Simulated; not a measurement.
## Single-point calculation, with input and output: Be2AgBBr2

System: Be2AgBBr2 (P3m1, 6 atoms in the cell).
Method: DFT PBE+D3(BJ), scalar-relativistic, plane waves, PAW, spin-polarised.

The structure was made by a generator, so it may or may not be a known phase. Figures and captions count atoms from 1; the log counts them from 0 in places.

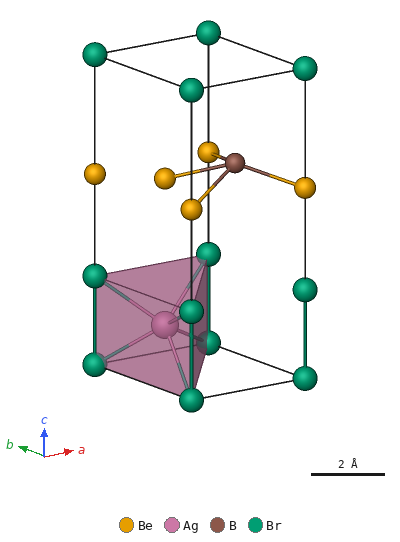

*The structure (polyhedral view of the cell of the calculation, seen at an oblique angle; polyhedra are completed across the faces of the cell). An atom can appear more than once, as a periodic image.*

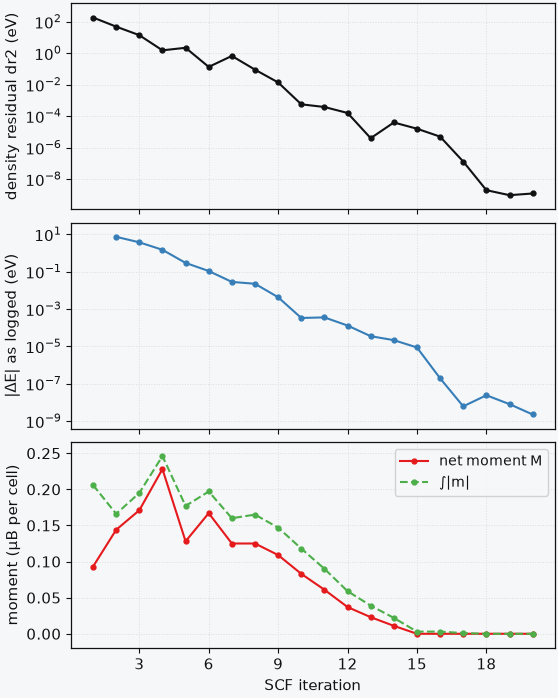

*Convergence of the self-consistent field: density residual dr2, size of the energy change and magnetic moment against the SCF iteration.*

The residual falls unevenly and jumps up by a factor of two or more 2 times on the way down. The net moment goes from 0.1 to 0.0 μB per cell, and ∫|m| falls to zero.

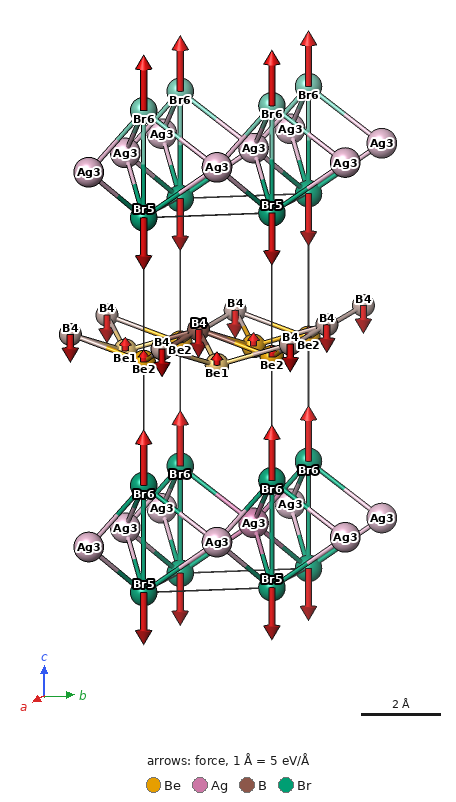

*Forces on the atoms as red arrows (ball-and-stick view of the cell of the calculation, seen slightly off an axis; neighbours outside the cell are drawn fainter; atoms are numbered from 1 in the order of the input); the smallest are left out.*

The largest act on Br6 (7.30 eV/Å); Br5 (6.85 eV/Å); B4 (3.71 eV/Å). The geometry is not a stationary point of this energy.

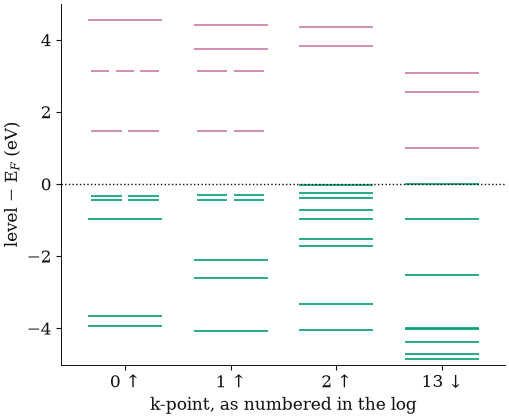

*Kohn–Sham levels near the Fermi level (dotted) at the few k-points that the log prints; levels within 0.02 eV of each other stand side by side.*

The system is metallic on the full mesh.

The input and output of the run follow.

### Input
```yaml
crystal:
  lattice:
    - [3.38171673, 0.0, 0.0]
    - [-1.69085836, 2.9286526, 0.0]
    - [0.0, 0.0, 9.70471758]
  atoms:
    - { symbol: Be, position: [0.33333333, 0.66666667, 0.61500603] }
    - { symbol: Be, position: [0.0, 0.0, 0.61500603] }
    - { symbol: Ag, position: [0.33333333, 0.66666667, 0.14289235], spin: 1.0 }
    - { symbol: B, position: [0.66666667, 0.33333333, 0.68005251] }
    - { symbol: Br, position: [0.0, 0.0, 0.0] }
    - { symbol: Br, position: [0.0, 0.0, 0.2857847] }
basis:
  ecutwfc: 420
kpoints:
  mp_grid: { grid: [6, 6, 2] }
hamiltonian:
  xc: pbe
  dispersion: d3bj
scf:
  occupations: { method: gaussian, width: 0.1 }
  lower_state_search: "off"
output:
  forces: true
  stress: true
  eigenvalues: true
  populations: true
magnetization:
  spin_polarized: true
```

Run as:
```bash
dft run input.yaml --threads 1 --pin off --max-ram 2560MiB --backend cpu --events-out ev --progress --plain --runs-dir out
```

### Output
```
Engine: dft, x86_64-unknown-linux-gnu
Pseudopotentials: kind: paw
Pseudopotential: Be, paw, valence charge 2, recommended cutoff 420 eV (normal), Be.paw
Pseudopotential: Ag, paw, valence charge 19, recommended cutoff 420 eV (normal), Ag.paw
Pseudopotential: B, paw, valence charge 3, recommended cutoff 420 eV (normal), B.paw
Pseudopotential: Br, paw, valence charge 7, recommended cutoff 420 eV (normal), Br.paw
Functional definition: PBE
  parameter kappa = 0.804
  parameter beta = 0.06672455060314922
  exchange = pbe_x(kappa = kappa, mu = beta*pi^2/3)
  correlation = pbe_c(beta = beta)
Crystal: 6 atoms, lattice volume = 96.114 Å³
Basis set: ecut = 420 eV, 1869 PW (Γ), exchange–correlation on 48×48×144 points (8 copies of the dense FFT grid, shifted against one another)
Bands: 27, of which v1, the nominal top of the filled ones, is band 20 counted from 1 (19 counted from 0)
Symmetry: 6 space group operations
Space group: P3m1 (ITA 156), of the structure as read, at distance tolerance 4.6e-5 Å
Magnetic group: BNS 156.49 (UNI 1279), of the structure as read, at distance tolerance 4.6e-5 Å
k-points: 14 of 72 (time reversal used)
Non-local potential: Be, projectors of the file, l = 0: 2, l = 1: 2, l = 2: 1
Non-local potential: Ag, projectors of the file, l = 0: 3, l = 1: 2, l = 2: 2, l = 3: 1
Non-local potential: B, projectors of the file, l = 0: 2, l = 1: 2, l = 2: 1
Non-local potential: Br, projectors of the file, l = 0: 2, l = 1: 2, l = 2: 2
PAW form: soft (Blöchl's): semilocal exchange-correlation on the pseudo side does not see the compensation charge
PAW one-centre angular grid: Be, 110 points (default); XC on 64 Gauss nodes
PAW one-centre angular grid: Ag, 590 points (default); XC on 64 Gauss nodes
PAW one-centre angular grid: B, 110 points (default); XC on 64 Gauss nodes
PAW one-centre angular grid: Br, 110 points (default); XC on 64 Gauss nodes
Initial density: superposition of atomic densities (chi_scale 0.1, normalization cell, long waves 45 % of neutral atoms (reshape's long-wave potential 1.45 eV rms, cloud 2.16 Å wide))
Starting moments: Σ|m| = 1 μB on 1 of 6 sites
Initial wavefunctions: pseudopotential atomic-orbital guess
Functional: x = pbe(κ = 0.804, μ = 0.2195149727645171), c = pbe(β = 0.06672455060314922)
SCF iter   1: F=—  HF=-13507.520586 eV  |F-HF|=—  |Δ(HF+E_count)|=         —  Δρ=7.40e-2 (↑7.40e-2 ↓6.01e-2)  dr2=1.84e2  dr2_m=5.73e-1  M=0.093 μB ∫|m|=0.206 μB  β_m=0.30  ethr=3.10e-3  ⟨swp⟩=8.2  Hψ=4422  notcnv=0
preconditioner: auto → Kerker (q_TF=auto, 2.357 Å⁻¹)  [metal: Δε(μ)=0.071 eV  Ē_g=9.025 eV  σ=0.100 eV  W_gap=0.38  n_scr=24 (ndim 8)  ℏωp=21.4 eV  f_vac=0.000  D(μ)=2.12/eV (n_scr^D=6)]
spin=Collinear: Kerker preconditioning applied to the charge; magnetization (m = ρ↑ − ρ↓) channel mixes plain (no charge-response kernel on spin).
SCF iter   2: F=—  HF=-13500.111674 eV  |F-HF|=—  |Δ(HF+E_count)|=    7.41e0  Δρ=3.80e-2 (↑3.49e-2 ↓3.80e-2)  dr2=4.84e1  dr2_m=3.24e-1  M=0.144 μB ∫|m|=0.166 μB  β_m=0.30  ethr=3.10e-3  ⟨swp⟩=2.4  Hψ=1418  notcnv=0  defer=53
SCF iter   3: F=—  HF=-13496.360256 eV  |F-HF|=—  |Δ(HF+E_count)|=    3.75e0  Δρ=2.37e-2 (↑2.14e-2 ↓2.37e-2)  dr2=1.39e1  dr2_m=1.76e-1  M=0.171 μB ∫|m|=0.195 μB  β_m=0.30  ethr=3.10e-3  ⟨swp⟩=3.2  Hψ=1406  notcnv=0  defer=45
SCF iter   4: F=—  HF=-13494.866500 eV  |F-HF|=—  |Δ(HF+E_count)|=    1.49e0  Δρ=2.06e-2 (↑1.88e-2 ↓2.06e-2)  dr2=1.51e0  dr2_m=8.35e-2  M=0.228 μB ∫|m|=0.246 μB  β_m=0.30  ethr=3.10e-3  ⟨swp⟩=3.5  Hψ=1524  notcnv=0  defer=46
SCF iter   5: F=—  HF=-13494.570061 eV  |F-HF|=—  |Δ(HF+E_count)|=   2.96e-1  Δρ=1.78e-2 (↑1.78e-2 ↓9.53e-3)  dr2=2.20e0  dr2_m=5.31e-2  M=0.128 μB ∫|m|=0.177 μB  β_m=0.30  ethr=3.10e-3  ⟨swp⟩=2.0  Hψ=1530  notcnv=0  defer=52
SCF iter   6: F=—  HF=-13494.460950 eV  |F-HF|=—  |Δ(HF+E_count)|=   1.09e-1  Δρ=7.28e-3 (↑7.28e-3 ↓5.27e-3)  dr2=1.34e-1  dr2_m=2.63e-2  M=0.167 μB ∫|m|=0.197 μB  β_m=0.30  ethr=3.10e-3  ⟨swp⟩=1.8  Hψ=790  notcnv=0  defer=52
SCF iter   7: F=—  HF=-13494.489380 eV  |F-HF|=—  |Δ(HF+E_count)|=   2.84e-2  Δρ=7.52e-3 (↑4.71e-3 ↓7.52e-3)  dr2=6.66e-1  dr2_m=1.67e-2  M=0.125 μB ∫|m|=0.160 μB  β_m=0.30  ethr=3.34e-4  ⟨swp⟩=2.4  Hψ=1385  notcnv=0  defer=47
Mixer restart at iter 7: flushing history
spin-set hold released at iteration 7 (site moments contracting): the magnetisation degrees of freedom join the quasi-Newton model from the next iteration; the mixer history was flushed
SCF iter   8: F=—  HF=-13494.466755 eV  |F-HF|=—  |Δ(HF+E_count)|=   2.26e-2  Δρ=4.23e-3 (↑4.23e-3 ↓3.86e-3)  dr2=8.96e-2  dr2_m=8.46e-3  M=0.125 μB ∫|m|=0.165 μB  β_m=0.42  ethr=3.34e-4  ⟨swp⟩=1.0  Hψ=736  notcnv=0  defer=47
SCF iter   9: F=—  HF=-13494.462468 eV  |F-HF|=—  |Δ(HF+E_count)|=   4.29e-3  Δρ=2.13e-3 (↑2.13e-3 ↓1.92e-3)  dr2=1.38e-2  dr2_m=2.26e-3  M=0.109 μB ∫|m|=0.147 μB  β_m=0.55  ethr=2.24e-4  ⟨swp⟩=1.0  Hψ=891  notcnv=0  defer=47
SCF iter  10: F=—  HF=-13494.462801 eV  |F-HF|=—  |Δ(HF+E_count)|=   3.33e-4  Δρ=4.92e-4 (↑4.29e-4 ↓4.92e-4)  dr2=5.63e-4  dr2_m=1.33e-4  M=0.083 μB ∫|m|=0.118 μB  β_m=0.77  ethr=3.45e-5  ⟨swp⟩=2.4  Hψ=1104  notcnv=0  defer=46
SCF iter  11: F=—  HF=-13494.463158 eV  |F-HF|=—  |Δ(HF+E_count)|=   3.57e-4  Δρ=3.02e-4 (↑3.02e-4 ↓2.16e-4)  dr2=3.80e-4  dr2_m=4.77e-5  M=0.061 μB ∫|m|=0.090 μB  β_m=0.89  ethr=1.41e-6  ⟨swp⟩=2.1  Hψ=1069  notcnv=0  defer=46
SCF iter  12: F=—  HF=-13494.463289 eV  |F-HF|=—  |Δ(HF+E_count)|=   1.31e-4  Δρ=2.07e-4 (↑1.14e-4 ↓2.07e-4)  dr2=1.59e-4  dr2_m=1.91e-5  M=0.037 μB ∫|m|=0.059 μB  β_m=0.94  ethr=9.49e-7  ⟨swp⟩=2.8  Hψ=1118  notcnv=0  defer=46
SCF iter  13: F=—  HF=-13494.463324 eV  |F-HF|=—  |Δ(HF+E_count)|=   3.51e-5  Δρ=1.20e-4 (↑8.39e-5 ↓1.20e-4)  dr2=3.97e-6  dr2_m=8.66e-6  M=0.023 μB ∫|m|=0.039 μB  β_m=0.97  ethr=3.99e-7  ⟨swp⟩=2.0  Hψ=1058  notcnv=0  defer=46
SCF iter  14: F=—  HF=-13494.463303 eV  |F-HF|=—  |Δ(HF+E_count)|=   2.16e-5  Δρ=8.92e-5 (↑8.92e-5 ↓2.93e-5)  dr2=3.95e-5  dr2_m=2.50e-6  M=0.011 μB ∫|m|=0.022 μB  β_m=0.97  ethr=9.91e-9  ⟨swp⟩=2.8  Hψ=1310  notcnv=0  defer=46
SCF iter  15: F=—  HF=-13494.463312 eV  |F-HF|=—  |Δ(HF+E_count)|=   8.74e-6  Δρ=2.70e-5 (↑1.76e-5 ↓2.70e-5)  dr2=1.59e-5  dr2_m=4.62e-8  M=-0.000 μB ∫|m|=0.003 μB  β_m=0.99  ethr=9.91e-9  ⟨swp⟩=2.1  Hψ=1276  notcnv=0  defer=46
SCF iter  16: F=—  HF=-13494.463311 eV  |F-HF|=—  |Δ(HF+E_count)|=   1.95e-7  Δρ=1.91e-5 (↑6.84e-6 ↓1.91e-5)  dr2=4.99e-6  dr2_m=4.05e-8  M=-0.000 μB ∫|m|=0.003 μB  β_m=0.99  ethr=9.91e-9  ⟨swp⟩=1.0  Hψ=709  notcnv=0  defer=46
SCF iter  17: F=—  HF=-13494.463311 eV  |F-HF|=—  |Δ(HF+E_count)|=   6.14e-9  Δρ=4.75e-6 (↑2.03e-6 ↓4.75e-6)  dr2=1.30e-7  dr2_m=7.90e-9  M=-0.000 μB ∫|m|=0.001 μB  β_m=1.00  ethr=9.91e-9  ⟨swp⟩=1.1  Hψ=712  notcnv=0  defer=46
iter 18 did not close the SCF: its close was put off for a magnetic moment that had not settled (scf_convergence_deferred on its scf_iter line)
SCF iter  18: F=-13494.463311 eV  HF=-13494.463311 eV  |F-HF|=8.08e-10  |Δ(HF+E_count)|=   2.41e-8  Δρ=1.70e-6 (↑1.34e-6 ↓1.70e-6)  dr2=1.98e-9  dr2_m=1.93e-9  M=-0.000 μB ∫|m|=0.000 μB  β_m=1.00  ethr=2.50e-10  ⟨swp⟩=13.6  Hψ=4061  notcnv=0
iter 19 did not close the SCF: its close was put off for a magnetic moment that had not settled (scf_convergence_deferred on its scf_iter line)
SCF iter  19: F=-13494.463312 eV  HF=-13494.463312 eV  |F-HF|=2.11e-10  |Δ(HF+E_count)|=   8.05e-9  Δρ=8.10e-7 (↑6.38e-7 ↓8.10e-7)  dr2=9.52e-10  dr2_m=4.19e-10  M=-0.000 μB ∫|m|=0.000 μB  β_m=1.00  ethr=4.95e-12  ⟨swp⟩=1.3  Hψ=2038  notcnv=0
SCF iter  20: F=-13494.463312 eV  HF=-13494.463312 eV  |F-HF|=9.93e-10  |Δ(HF+E_count)|=   2.25e-9  Δρ=3.13e-7 (↑2.83e-7 ↓3.13e-7)  dr2=1.22e-9  dr2_m=2.57e-11  M=-0.000 μB ∫|m|=0.000 μB  ethr=2.38e-12  ⟨swp⟩=1.2  Hψ=2024  notcnv=0
WARN: the starting moments were not kept: the SCF closed with an absolute magnetisation of 4.3e-5 μB, where they sum to 1 μB in size (1 site). That is at most 0.1 of that sum. Measured as dr2_m measures the in/out step, that magnetisation stands 2.3e-10 eV from none, at or under the dr2_threshold of 1.0e-7 eV: it is no larger than a step whose dr2_m would equal this threshold. The system may hold no moment; this SCF shows only that its start led to no more than that. To try another start: raise the starting moments (crystal.atoms[].spin, magnetization.per_species, magnetization.initial_magnetization, or on a non-collinear deck that types none of these the spinor_matrix: blocks that start its atoms; where the total moment is fixed, keep their sum and leave initial_magnetization as it is; typed ones take the place of any that the run laid by itself, positive ones on a crystal's lanthanoids without a Hubbard term where scf.initial_density.shell_occupations: [] is typed) or, if the notice of its spin-set hold's release reads "site moments contracting" or "site moments show no strong build", lengthen the hold (scf.mixing.spin_hold: { on: { confirm: 4 } }). Each may lead to a state that holds a moment. A second SCF, from the converged charge density, with the starting moments and any scf.initial_density.shell_occupations laid on it anew, would have followed, and was not run: the deck does not ask for one (magnetization.retry_lost_moments is false, the default). To let it run, set magnetization.retry_lost_moments: true and run the deck again, where that key's refused combinations let it; where memory then withholds it, that run's warning says so.
SCF 1 converged in 20 iterations: F = -13494.463312 eV  dr2 = 1.22e-9
  greatest PAW one-centre occupation: 1.000 electrons in one spin orbital (limit 2), on the Ag atom at site 2 (counted from 0), in its partial waves of l = 0
SCF converged after 20 iterations
Magnetization: -0.0000 μB (20.0000 up, 20.0000 down)
Absolute magnetization: 0.0000 μB (∫|ρ↑−ρ↓|, with the PAW one-centre terms)
Spin contamination: 0.0000 ħ² per cell (⟨S²⟩ above its minimum at these occupations)
Per-site moments (μB) at R_I (Å): [(-3.665221309321671e-6, 0.8053794645301406), (-3.611049779471969e-6, 0.8053794645301406), (-6.007134749489669e-7, 0.9878511643424825), (-1.3250226296870423e-5, 0.8464283888654455), (-1.023362124850142e-6, 0.9878511643424825), (-4.914537709579965e-7, 0.9878511643424825)]
Free energy (F): -13494.463312 eV
Harris-Foulkes:  -13494.463312 eV  (|F-HF|=9.93e-10)
Internal energy: -13494.434318 eV  (E = F + TS)
E sigma→0 (E₀):  -13494.448815 eV
Entropy (-TS):   -0.028993 eV (-4.832 meV/atom)
Fermi energy:    7.771855 eV
--- Per-component energies (eV) ---
  E_band       = -392.495334
  E_kinetic    = 894.725400
  E_local      = -7100.258015  (includes V_loc(G=0)·N_el)
  E_nonlocal   = 247.511861
  E_hartree    = 3265.903677
  E_xc         = -787.603660
  E_vxc        = -524.757170  (∫ρ·V_xc dr)
  E_paw        = -8594.713934  (= ΣΔE_a)
  E_vpaw       = -441.521651  (= ΣTr[D̂ρ^β])
  E_aug_tail   = 0.000279  (compensation charges beyond the density's cutoff)
  E_ewald      = -1418.230768
  E_disp       = -1.769160  (pairwise vdW)
  E_smearing   = -0.028993  (= −TS)
  E_closure    = 0.000000  (closes the sum)
  Σ components = -13494.463312   (vs F -13494.463312, Δ=0.00e0)
--- Forces (eV/Å), atoms counted from 1 ---
  atom   1  Be     0.00000000    -0.00000000     1.82205842
  atom   2  Be    -0.00000000     0.00000000     1.62534911
  atom   3  Ag    -0.00000000    -0.00000000    -0.19293803
  atom   4  B     -0.00000000     0.00000000    -3.70627697
  atom   5  Br     0.00000000     0.00000000    -6.85187765
  atom   6  Br     0.00000000    -0.00000000     7.30367237
  max |Σ_I F_I| component: 1.28e-5 eV/Å
--- Stress (GPa, compression-positive) ---
       26.024072      -0.000000      -0.000000
       -0.000000      26.024072       0.000000
       -0.000000       0.000000      23.637708
  P = ⅓ Tr σ = 25.2286 GPa (252.286 kbar)
--- Band table (eV; the first three rows and the last of 28) ---
  k-point 0 ↑: bands = ["-84.5158", "-48.0742", "-48.0494", "-48.0494", "-9.8212", "-8.2225", "-1.3147", "0.1382", "1.2821", "1.2821", "2.0481", "2.0481", "3.8455", "4.1257", "6.7899", "7.3241", "7.3241", "7.4526", "7.4526", "9.2471", "9.2471", "10.9048", "10.9076", "10.9076", "12.3079", "14.4377", "16.5119"]
  k-point 1 ↑: bands = ["-84.5158", "-48.0742", "-48.0494", "-48.0494", "-9.8210", "-8.2234", "-1.2312", "-0.0364", "1.2821", "1.2821", "2.0480", "2.0480", "3.6941", "5.1663", "5.6761", "7.3230", "7.3230", "7.4534", "7.4534", "9.2483", "9.2483", "10.9075", "10.9075", "11.5230", "12.1740", "14.6458", "16.5109"]
  k-point 2 ↑: bands = ["-84.5155", "-48.0733", "-48.0551", "-48.0509", "-9.5812", "-8.0873", "-0.9918", "0.3324", "1.1399", "1.5441", "1.8076", "1.8340", "3.7244", "4.4338", "6.0643", "6.2578", "6.7992", "7.0406", "7.3740", "7.5269", "7.7526", "11.6119", "12.1231", "13.0026", "13.0791", "15.3950", "15.6809"]
  k-point 13 ↓: bands = ["-84.5147", "-48.0704", "-48.0669", "-48.0637", "-8.6030", "-7.5371", "0.2575", "1.0635", "1.2973", "1.4395", "1.7107", "2.7128", "2.9314", "3.0561", "3.3809", "3.7376", "3.7685", "5.2507", "6.8090", "7.7657", "8.7666", "10.3182", "10.8527", "13.1753", "14.2115", "16.0968", "16.3208"]
--- Löwdin populations: 6 sites ---
  site symbol       q [e]    m [muB]
     0     Be      0.7117     0.0000
     1     Be      0.7179     0.0000
     2     Ag     18.3234    -0.0000
     3      B      4.7648    -0.0000
     4     Br      7.2291    -0.0000
     5     Br      7.2683    -0.0000
  spilling = 0.024622 (of n_electrons = 40.000000)
```

### File populations.tsv
```
# site	symbol	l	j	q_up	q_dn
# orbitals = lowdin
# n_electrons = 40.000000
# spilling = 0.024622
0	Be	0_2S	-	0.355841	0.355841
1	Be	0_2S	-	0.358947	0.358947
2	Ag	0_4S	-	0.994965	0.994965
2	Ag	0_5S	-	0.305379	0.305379
2	Ag	1_4P	-	2.999442	2.999442
2	Ag	2_4D	-	4.861923	4.861923
3	B	0_2S	-	0.745966	0.745968
3	B	1_2P	-	1.636406	1.636435
4	Br	0_4S	-	0.949572	0.949572
4	Br	1_4P	-	2.664972	2.664973
5	Br	0_4S	-	0.951153	0.951153
5	Br	1_4P	-	2.682986	2.682986
```

### Summary

| quantity | value |
| --- | --- |
| outcome | converged |
| space group (tolerance 0.01 Å) | P3m1 (156) |
| electrons treated | 40 |
| free energy | −13494.4633 eV |
| Fermi energy | 7.772 eV |
| gap on the k-point mesh | none (metallic) |
| net moment of the cell | 0.00 μB |
| integrated absolute moment | 0.00 μB |
| pressure | 25.23 GPa |
| largest force (length of the vector) | 7.304 eV/Å |
| hardware | 1 thread of Intel Xeon @ 2.50GHz (Skylake/Cascade Lake), 189 GiB of memory available, shared host |
| wall time | 27 s |
| peak memory | 0.39 GiB |

### Remarks

The program warns: some starting moments were not kept. The cell is under a pressure of 25 GPa at this level, so it is not at its equilibrium volume.
